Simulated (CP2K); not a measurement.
# A workflow on SnH2Cl2O (SMILES [OH][SnH]([Cl])[Cl])

We compute a geometry optimisation (PM6), then molecular dynamics (PM6) of SnH2Cl2O. 

Program for the calculation: CP2K 2026.2.

2 further runs of the same task are left out: 2 set aside as unsound or not needed.

## 1. Starting point

SnH2Cl2O: 6 atoms, total charge 0, spin state singlet. SMILES: `[OH][SnH]([Cl])[Cl]`. Geometry: a GFN2-xTB relaxation, a rough one for these elements and not checked as a minimum. This is one conformer, not always the lowest. The run starts from this shape.

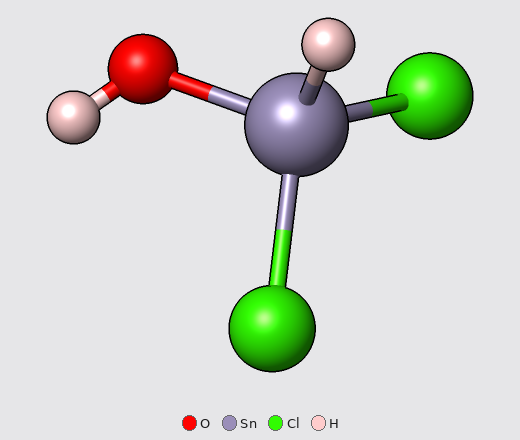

The structure, seen from a chosen angle (oxygen red, tin purple, chlorine green, hydrogen pink).

## 2. A geometry optimisation at PM6 (run 1)

qs.inp

```
&GLOBAL
  PROJECT_NAME qs
  RUN_TYPE GEO_OPT
  PRINT_LEVEL LOW
&END GLOBAL
&MOTION
  &GEO_OPT
    OPTIMIZER BFGS
    MAX_ITER 100
    MAX_FORCE 4.5E-04
    RMS_FORCE 3.0E-04
  &END GEO_OPT
  # extra output
  &PRINT
    &TRAJECTORY
      &EACH
        GEO_OPT 1
      &END EACH
    &END TRAJECTORY
    &FORCES ON
      &EACH
        GEO_OPT 1
      &END EACH
    &END FORCES
    &RESTART OFF
    &END RESTART
    &RESTART_HISTORY OFF
    &END RESTART_HISTORY
  &END PRINT
&END MOTION
&FORCE_EVAL
  METHOD QUICKSTEP
  &DFT
    &QS
      METHOD PM6
      EPS_DEFAULT 1.0E-10
      &SE
        &COULOMB
          CUTOFF [angstrom] 50
          RC_RANGE [angstrom] 0
        &END COULOMB
        &EXCHANGE
          CUTOFF [angstrom] 50
          RC_RANGE [angstrom] 0
        &END EXCHANGE
      &END SE
    &END QS
    # isolated system
    &POISSON
      PERIODIC NONE
      POISSON_SOLVER ANALYTIC
    &END POISSON
    &SCF
      SCF_GUESS ATOMIC
      EPS_SCF 1.0E-07
      MAX_SCF 100
      &DIAGONALIZATION
        ALGORITHM STANDARD
      &END DIAGONALIZATION
      &MIXING
        METHOD DIRECT_P_MIXING
        ALPHA 0.4
      &END MIXING
    &END SCF
    # extra output
    &PRINT
      &MOMENTS
        PERIODIC F
        REFERENCE COM
        MAX_MOMENT 1
      &END MOMENTS
      &MULLIKEN OFF
      &END MULLIKEN
      &HIRSHFELD OFF
      &END HIRSHFELD
    &END PRINT
  &END DFT
  &SUBSYS
    &CELL
      ABC 15.7 15 15.4
      PERIODIC NONE
    &END CELL
    &COORD
      SCALED T
      O    0.52577006   0.58164667   0.41775682
      Sn   0.51202866   0.50198467   0.51725617
      Cl   0.61705350   0.39975067   0.49977760
      Cl   0.38294650   0.43326467   0.49641461
      H    0.47460510   0.60024933   0.38921981
      H    0.51944586   0.56263667   0.61078019
    &END COORD
  &END SUBSYS
&END FORCE_EVAL
```

Started as:

```
$ OMP_NUM_THREADS=1 cp2k.psmp qs.inp > qs.out
```

The program printed:

```text
CP2K| version string:                                       CP2K version 2026.2
 CP2K| Input file name                                                    qs.inp

 GLOBAL| Basis set file name                                           BASIS_SET
 GLOBAL| Potential file name                                           POTENTIAL
 GLOBAL| Coordinate file name                                      __STD_INPUT__
 GLOBAL| Method name                                                        CP2K
 GLOBAL| Project name                                                         qs
 GLOBAL| Run type                                                        GEO_OPT
 GLOBAL| FFT library                                                       FFTW3
 GLOBAL| Diagonalization library                                       ScaLAPACK
 GLOBAL| Global print level                                                  LOW
 GLOBAL| Total number of message passing processes                             1
 GLOBAL| Number of threads for this process                                    1
 GLOBAL| CPU model name                                                  UNKNOWN

 GENERATE|  Preliminary Number of Bonds generated:                             0
 GENERATE|  Achieved consistency in connectivity generation.

                                   2008 - 2015

 SEMIEMPIRICAL|                             Coulomb Integral cutoff/taper values
 SEMIEMPIRICAL| Cutoff [a.u.]                                             94.486
 SEMIEMPIRICAL| Taper  [a.u.]                                             94.486
 SEMIEMPIRICAL| Range  [a.u.]                                              0.000

 SEMIEMPIRICAL|                            Exchange Integral cutoff/taper values
 SEMIEMPIRICAL| Cutoff [a.u.]                                             94.486
 SEMIEMPIRICAL| Taper  [a.u.]                                             94.486
 SEMIEMPIRICAL| Range  [a.u.]                                              0.000

 TOTAL NUMBERS AND MAXIMUM NUMBERS

  Total number of            - Atomic kinds:                                   4
                             - Atoms:                                          6
                             - Shell sets:                                    12
                             - Shells:                                        12
                             - Primitive Cartesian functions:                 72
                             - Cartesian basis functions:                     30
                             - Spherical basis functions:                     28

  Maximum angular momentum of the orbital basis functions:                     2

 SCF PARAMETERS         Density guess:                                    ATOMIC
                        --------------------------------------------------------
                        max_scf:                                             100
                        max_scf_history:                                       0
                        max_diis:                                              4
                        --------------------------------------------------------
                        eps_scf:                                        1.00E-07
                        eps_scf_history:                                0.00E+00
                        eps_diis:                                       1.00E-01
                        eps_eigval:                                     1.00E-05
                        --------------------------------------------------------
                        level_shift [a.u.]:                             0.000000
                        --------------------------------------------------------
                        Mixing method:                           DIRECT_P_MIXING
                        --------------------------------------------------------
                        No outer SCF

 BFGS| Use rational function optimization for step estimation:                NO
 BFGS| Use model Hessian for initial guess:                                  YES
 BFGS| Restart Hessian:                                                       NO
 BFGS| Trust radius:                                                       0.472

 *******************************************************************************
 ***                     STARTING GEOMETRY OPTIMIZATION                      ***
 ***                                   BFGS                                  ***
 *******************************************************************************

 Extrapolation method: initial_guess

 Number of electrons:                                                         26
 Number of occupied orbitals:                                                 13
 Number of molecular orbitals:                                                13

 Number of orbital functions:                                                 28
 Number of independent orbital functions:                                     28

 SCF WAVEFUNCTION OPTIMIZATION

[... 21 lines left out ...]
  *** SCF run converged in    18 steps ***
[... 64 lines left out ...]
  Total energy [eV]:                                         -903.55459622101944
[... 29 lines left out ...]
 OPT| RMS step size is converged                                              NO
[... 55 lines left out ...]
 SE_DIPOLE| Moment [a.u.]           0.29236468      -1.04932493      -1.06828428
[... 30 lines left out ...]
 OPT| Convergence limit for RMS gradient                            0.0003000000
[... 56 lines left out ...]
 OPT| Total energy [hartree]                                      -33.2061733659
[... 55 lines left out ...]
  *** SCF run converged in    11 steps ***
[... 35 lines left out ...]
 OPT| Convergence limit for RMS step size                           0.0015000000
[... 52 lines left out ...]
 SE_DIPOLE| Dipole type                                             non-periodic
[... 28 lines left out ...]
 OPT| Maximum gradient is converged                                           NO
[... 52 lines left out ...]
 SE_DIPOLE| Derivative [a.u.]       0.00000000       0.00000000       0.00000000
[... 48 lines left out ...]
  Step     Update method      Time    Convergence         Total energy    Change
[... 47 lines left out ...]
 OPT| Maximum step size is converged                                          NO
[... 58 lines left out ...]
  Heat of formation [kcal/mol]:                               -95.11521499417847
[... 29 lines left out ...]
 OPT| Convergence limit for maximum gradient                        0.0004500000
[... 53 lines left out ...]
 SE_DIPOLE| Moment [Debye]          0.14559924      -2.05688334      -2.41940446
[... 30 lines left out ...]
 OPT| RMS gradient is converged                                               NO
[... 66 lines left out ...]
 OPT| Convergence limit for maximum step size                       0.0030000000
[... 54 lines left out ...]
  Total energy [eV]:                                         -903.66562235112337
[... 29 lines left out ...]
 OPT| RMS step size is converged                                              NO
[... 55 lines left out ...]
 SE_DIPOLE| Moment [a.u.]          -0.01309182      -0.69460601      -0.95100640
[... 30 lines left out ...]
 OPT| Convergence limit for RMS gradient                            0.0003000000
[... 54 lines left out ...]
 OPT| Total energy [hartree]                                      -33.2094275906
[... 56 lines left out ...]
  *** SCF run converged in    12 steps ***
[... 35 lines left out ...]
 OPT| Convergence limit for RMS step size                           0.0015000000
[... 52 lines left out ...]
 SE_DIPOLE| Dipole type                                             non-periodic
[... 28 lines left out ...]
 OPT| Maximum gradient is converged                                           NO
[... 54 lines left out ...]
 SE_DIPOLE| Derivative [a.u.]       0.00000000       0.00000000       0.00000000
[... 48 lines left out ...]
  Step     Update method      Time    Convergence         Total energy    Change
[... 48 lines left out ...]
 OPT| Maximum step size is converged                                          NO
[... 56 lines left out ...]
  Heat of formation [kcal/mol]:                               -95.90728346959827
[... 29 lines left out ...]
 OPT| Convergence limit for maximum gradient                        0.0004500000
[... 55 lines left out ...]
 SE_DIPOLE| Moment [Debye]         -0.39628409      -1.94930054      -2.10480782
[... 30 lines left out ...]
 OPT| RMS gradient is converged                                               NO
[... 63 lines left out ...]
 OPT| Convergence limit for maximum step size                       0.0030000000
[... 51 lines left out ...]
  Total energy [eV]:                                         -903.68567631846622
[... 29 lines left out ...]
 OPT| RMS step size is converged                                              NO
[... 52 lines left out ...]
 SE_DIPOLE| Moment [a.u.]          -0.19874613      -0.75287040      -0.80957893
[... 30 lines left out ...]
 OPT| Convergence limit for RMS gradient                            0.0003000000
[... 54 lines left out ...]
 OPT| Total energy [hartree]                                      -33.2098429030
[... 52 lines left out ...]
  *** SCF run converged in     8 steps ***
[... 6 lines left out ...]
  Total energy [eV]:                                         -903.68579438097925

  Atomic reference energy [eV]:                               899.52587338253159
  Heat of formation [kcal/mol]:                               -95.93006476214504

 SE_DIPOLE| Dipole type                                             non-periodic
 SE_DIPOLE| Moment [a.u.]          -0.20686928      -0.75777352      -0.81196600
 SE_DIPOLE| Moment [Debye]         -0.52580921      -1.92606798      -2.06381152
 SE_DIPOLE| Derivative [a.u.]       0.00000000       0.00000000       0.00000000

 ENERGY| Total FORCE_EVAL ( QS ) energy [hartree]            -33.209843319425538

 OPT| **************************************************************************
 OPT| Step number                                                             24
 OPT| Optimization method                                                   BFGS
 OPT| Total energy [hartree]                                      -33.2098433194
 OPT| Effective energy change [hartree]                            -0.0000004165
 OPT| Predicted energy change [hartree]                            -0.0000002825
 OPT| Scaling factor                                                0.0000000000
 OPT| Step size                                                     0.0017252166
 OPT| Trust radius                                                  0.4724315332
 OPT| Decrease in energy                                                     YES
 OPT| Used time [s]                                                        0.025
 OPT|
 OPT| Maximum step size                                             0.0017252166
 OPT| Convergence limit for maximum step size                       0.0030000000
 OPT| Maximum step size is converged                                         YES
 OPT|
 OPT| RMS step size                                                 0.0007952243
 OPT| Convergence limit for RMS step size                           0.0015000000
 OPT| RMS step size is converged                                             YES
 OPT|
 OPT| Maximum gradient                                              0.0001539941
 OPT| Convergence limit for maximum gradient                        0.0004500000
 OPT| Maximum gradient is converged                                          YES
 OPT|
 OPT| RMS gradient                                                  0.0000553734
 OPT| Convergence limit for RMS gradient                            0.0003000000
 OPT| RMS gradient is converged                                              YES
 OPT| **************************************************************************
 OPT| Estimated peak process memory after this step [MiB]                    139

 *******************************************************************************
 ***                    GEOMETRY OPTIMIZATION COMPLETED                      ***
 *******************************************************************************

 write_final_structure: Optimization converged, writing XYZ file gladly:
  qs-FINAL-1_24.xyz

 write_final_structure: Optimization converged, writing CIF file gladly:
  qs-FINAL-1_24.cif

 write_final_structure: Done!

                    Reevaluating energy at the minimum

 Extrapolation method: ASPC

 Number of electrons:                                                         26
 Number of occupied orbitals:                                                 13
 Number of molecular orbitals:                                                13

 Number of orbital functions:                                                 28
 Number of independent orbital functions:                                     28

 SCF WAVEFUNCTION OPTIMIZATION

  Step     Update method      Time    Convergence         Total energy    Change
  ------------------------------------------------------------------------------
     1 P_Mix/Diag. 0.40E+00    0.0     0.00041267       -33.2098427898 -3.32E+01
     2 P_Mix/Diag. 0.40E+00    0.0     0.00032454       -33.2098429252 -1.35E-07
     3 DIIS/Diag.  0.36E-04    0.0     0.00048362       -33.2098430340 -1.09E-07
     4 DIIS/Diag.  0.15E-04    0.0     0.00003275       -33.2098433175 -2.83E-07
     5 DIIS/Diag.  0.25E-04    0.0     0.00002234       -33.2098433143  3.15E-09
     6 DIIS/Diag.  0.19E-04    0.0     0.00006351       -33.2098433166 -2.32E-09
     7 DIIS/Diag.  0.14E-06    0.0     0.00000034       -33.2098433194 -2.78E-09
     8 DIIS/Diag.  0.69E-07    0.0     0.00000007       -33.2098433194 -4.19E-13

  *** SCF run converged in     8 steps ***

  Core-core repulsion energy [eV]:                           1218.25070885083142
  Core Hamiltonian energy [eV]:                             -1489.04990211281870
  Two-electron integral energy [eV]:                        -1265.77320223798438
  Electronic energy [eV]:                                   -2121.93650323181100

  Total energy [eV]:                                         -903.68579438097947

  Atomic reference energy [eV]:                               899.52587338253159
  Heat of formation [kcal/mol]:                               -95.93006476214950

 SE_DIPOLE| Dipole type                                             non-periodic
 SE_DIPOLE| Moment [a.u.]          -0.20686949      -0.75777371      -0.81196613
 SE_DIPOLE| Moment [Debye]         -0.52580975      -1.92606846      -2.06381186
 SE_DIPOLE| Derivative [a.u.]       0.00000000       0.00000000       0.00000000

 ENERGY| Total FORCE_EVAL ( QS ) energy [hartree]            -33.209843319425516

 MEMORY| Estimated peak process memory [MiB]                                 139

 -------------------------------------------------------------------------------
 -                                                                             -
 -                                T I M I N G                                  -
 -                                                                             -
 -------------------------------------------------------------------------------
 SUBROUTINE                       CALLS  ASD         SELF TIME        TOTAL TIME
                                MAXIMUM       AVERAGE  MAXIMUM  AVERAGE  MAXIMUM
 CP2K                                 1  1.0    0.004    0.004    0.826    0.826
 cp_geo_opt                           1  2.0    0.000    0.000    0.816    0.816
 geoopt_bfgs                          1  3.0    0.006    0.006    0.816    0.816
 cp_eval_at                          26  4.0    0.005    0.005    0.797    0.797
 qs_forces                           25  5.0    0.002    0.002    0.770    0.770
 qs_energies                         26  6.0    0.001    0.001    0.711    0.711
 scf_env_do_scf                      26  7.0    0.001    0.001    0.632    0.632
 scf_env_do_scf_inner_loop          311  8.0    0.023    0.023    0.631    0.631
 qs_scf_new_mos                     311  9.0    0.004    0.004    0.395    0.395
 calculate_dm_sparse                336 10.0    0.001    0.001    0.233    0.233
 cp_dbcsr_plus_fm_fm_t              336 11.0    0.005    0.005    0.230    0.230
 rebuild_ks_matrix                  336  9.8    0.001    0.001    0.210    0.210
 build_se_fock_matrix               336 10.8    0.006    0.006    0.209    0.209
 dbcsr_multiply_generic             336 12.0    0.014    0.014    0.182    0.182
 qs_ks_update_qs_env                311  9.0    0.002    0.002    0.175    0.175
 -------------------------------------------------------------------------------

 -------------------------------------------------------------------------------
```

Wall time 1.2 s (1 thread of Arm Neoverse N1, shared host); peak memory 0.14 GiB.

Step by step:

```
step  energy from the first frame kept (eV)  largest force (eV/Å)
   1                                 0.0000                1.1010
   2                                -0.0215                0.3346
   3                                -0.0313                0.3000
   4                                -0.0461                0.2912
   5                                -0.0622                0.5049
   6                                -0.0717                0.5211
   7                                -0.0880                0.3269
   8                                -0.0959                0.4340
   9                                -0.1052                0.1533
  10                                -0.1083                0.1079
  11                                -0.1110                0.1092
  12                                -0.1143                0.1621
  13                                -0.1199                0.1899
  14                                -0.1239                0.1163
  15                                -0.1266                0.0797
  16                                -0.1280                0.1600
  17                                -0.1295                0.0847
  18                                -0.1302                0.0430
  19                                -0.1306                0.0576
  20                                -0.1308                0.0517
  21                                -0.1311                0.0288
  22                                -0.1312                0.0154
  23                                -0.1312                0.0101
  24                                -0.1312                0.0094
  25                                -0.1312                0.0094
```

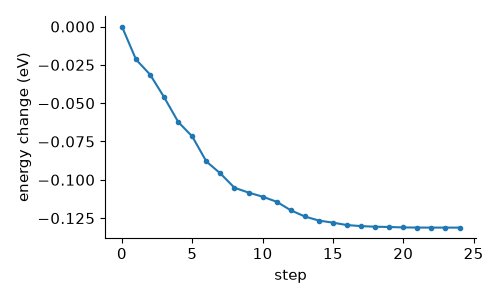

Energy along the run.

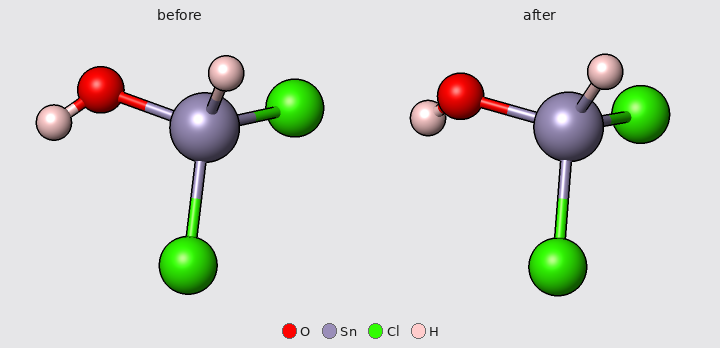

Before and after, at one scale.

After the run. Bond lengths: O1–Sn2 1.901 Å, Sn2–Cl3 2.335 Å, Sn2–Cl4 2.336 Å, O1–H5 0.929 Å, Sn2–H6 1.674 Å. Angles: O1–Sn2–Cl3 103.4°, O1–Sn2–Cl4 103.4°, Cl3–Sn2–Cl4 105.8°, O1–Sn2–H6 112.5°, Cl3–Sn2–H6 115.2°, Cl4–Sn2–H6 115.1°, Sn2–O1–H5 128.0°.

[end of part 1 of 2]
